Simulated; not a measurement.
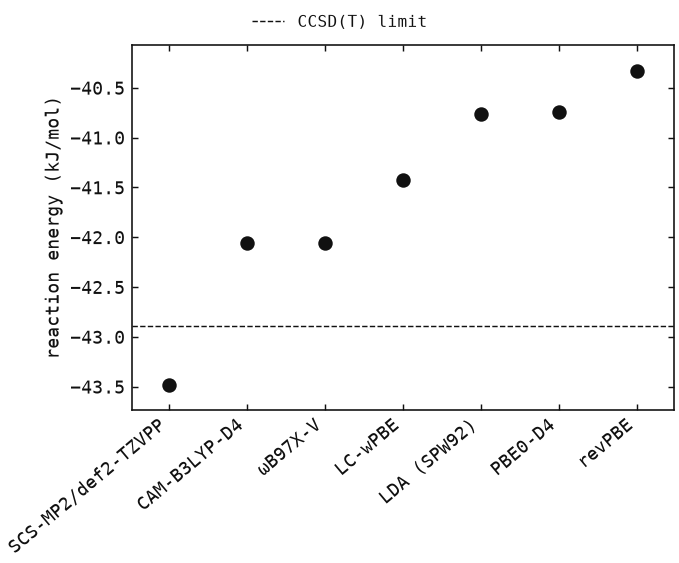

Electronic reaction energy of SiAsH₅O (O[SiH2][AsH2]) + H₂Se ([SeH2]) → SiH₄SeO (O[SiH2][SeH]) + AsH₃ ([AsH3]) (SMILES in brackets) at several levels (functionals in def2-TZVPP unless a basis is named), isolated molecules at PBE0-D4 triple-zeta geometries, minima by their frequencies, no zero-point or thermal terms. The line is frozen-core CCSD(T) at the basis limit (MP2 extrapolated from triple and quadruple zeta, plus CCSD(T) less MP2 in a smaller set). No dispersion term is added to LC-wPBE and revPBE. The distance of SCS-MP2/def2-TZVPP to the limit includes basis error.

Question: What range do the values span, the line included?

Answer: From −43.5 kJ/mol (SCS-MP2/def2-TZVPP) to −40.3 kJ/mol (revPBE).

Question: Give the values.

Answer:
```tsv
level	kJ/mol	less CCSD(T) limit
SCS-MP2/def2-TZVPP	−43.5	−0.6
CAM-B3LYP-D4	−42.1	0.8
ωB97X-V	−42.1	0.8
LC-wPBE	−41.4	1.5
LDA (SPW92)	−40.8	2.1
PBE0-D4	−40.7	2.1
revPBE	−40.3	2.6
CCSD(T) limit	−42.9	0.0
```

Caveats: no scalar relativity up to krypton; outer-core shells are correlated without core-valence functions, which makes the correlated values less sure.
